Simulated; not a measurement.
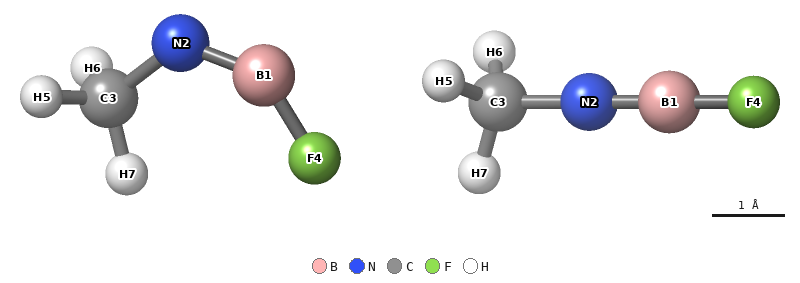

Two geometries of CH$_{3}$BFN, drawn at one scale. One is the start of a relaxation, the other its converged end. The picture is a ball-and-stick view, seen at a tilt.

Level of theory: RKS PBE0-D4/def2-TZVP. Set-up: force threshold 0.005 eV/Å; at most 200 steps.

Question: Which of the two is the end point?

Answer: The right one is the relaxed one. It is one of the separated products of a reaction. The largest move after the best rigid fit is that of F4, 1.06 Å. Largest moves by element: F 1.06 Å, N 0.85 Å, H 0.73 Å, B 0.38 Å, C 0.17 Å. Near-neighbour distances that change, for instance: B1–N2 1.319 → 1.233 Å, B1–F4 1.361 → 1.298 Å, N2–C3 1.433 → 1.404 Å. Bond angles that change, for instance: B1–N2–C3 125.6° → 180.0°, N2–B1–F4 139.5° → 180.0°, N2–C3–H7 114.9° → 111.2°. The energy falls by 1.684 eV in 9 geometry steps. Largest force component: 4.4 eV/Å at the start, 0.0019 eV/Å at the end. The run took 14 s on 4 threads of Arm Neoverse V1 (shared host).
